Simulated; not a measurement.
# W2C monolayer: optical mode 4 A2u against strain, fitted and tested on a withheld row

System: W2C monolayer, 1 C and 2 W in the cell. From the study “W2C monolayer under biaxial strain in the plane of the sheet”.

Method: DFT PBE, scalar-relativistic, plane waves, PAW; PAW set soft_1. Settings shared by all rows: cutoff 420 eV. These are harmonic frequencies at zero temperature: anharmonic shifts, linewidths and thermal expansion are left out. Spin-orbit coupling is left out, which can matter for the heavy elements here. The starting cell was built on a prototype and not taken from a measurement. Only the zone centre was solved, so an instability at another wavevector cannot show here.

Optical modes are counted from below at rest and tracked from member to member by their patterns, and modes that stay within 0.3 cm⁻¹ of each other stand once; labels, where given, are those at rest; the cell is clamped and the atoms are relaxed; all runs use 18×18×1 k points and Methfessel-Paxton smearing of 0.2 eV.

The table, with one value held back:

| strain (%) | optical mode 4 A2u (cm⁻¹) |
| --- | --- |
| -3 | 740.80 |
| -2 | 732.01 |
| -1 | 722.57 |
| 0 | 713.17 |
| 1 | 704.63 |
| 2 | 697.64 |
| 3 | ? |
| 4 | 671.35 |
| 5 | 656.05 |

Fit the rows given and predict the optical mode 4 A2u at strain = 3 %.

**Law.** A mode that keeps its pattern shifts smoothly with strain, linearly at first; a cubic holds the slope and its change. In symbols, ω = c0 + c1 x + c2 x² + c3 x³, x in %, with optical mode 4 A2u in cm⁻¹.

**Fit.** Least squares on 8 rows gives c0 = 714.023, c1 = -8.3096, c2 = -0.092925 and c3 = -0.11439.

| strain (%) | computed | fit | computed − fit |
| --- | --- | --- | --- |
| -3 | 740.80 | 741.204 | -0.404 |
| -2 | 732.01 | 731.186 | 0.824 |
| -1 | 722.57 | 722.354 | 0.216 |
| 0 | 713.17 | 714.023 | -0.853 |
| 1 | 704.63 | 705.506 | -0.876 |
| 2 | 697.64 | 696.117 | 1.523 |
| 4 | 671.35 | 671.977 | -0.627 |
| 5 | 656.05 | 655.853 | 0.197 |

At zero strain the mode shifts by -8.31 cm⁻¹, or -1.16 %, for each percent of strain.

**Prediction.** At strain = 3 % the law predicts 685.169 cm⁻¹. The computed value is 685.40 cm⁻¹, 0.231 above the prediction (under 0.1 % of it). The row lies between fitted rows, so this is an interpolation. The miss is smaller than the rms residual of the fit, 0.801.

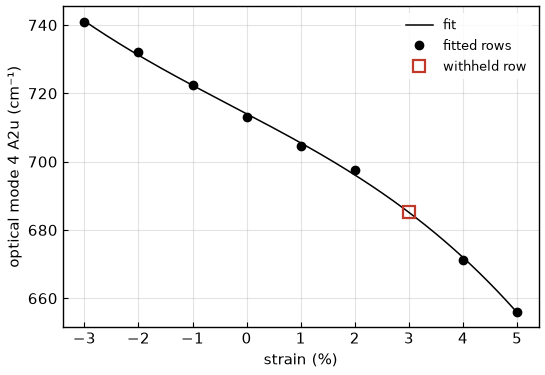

The rows, the fitted law and the withheld row.

Measured cost of this study's runs, whether or not they are used above (PBE, W2C, 3 atoms, cutoff 420 eV), all on 4 threads of Arm Neoverse V2, shared host:

| run | k-mesh | runs | wall time |
| --- | --- | --- | --- |
| cell relaxation | 9×9×1 | 1 | 13 s |
| cell relaxation | 18×18×1 | 2 | 14 s each |
| DFPT phonons | 18×18×1 | 9 | 72 to 84 s each |
| relaxation of atoms | 18×18×1 | 8 | 8.6 to 17 s each |

[Hosts, paths, dates, database ids (printed as entryN), source tags and the programs' standing remarks are cut or masked in the printed files.]
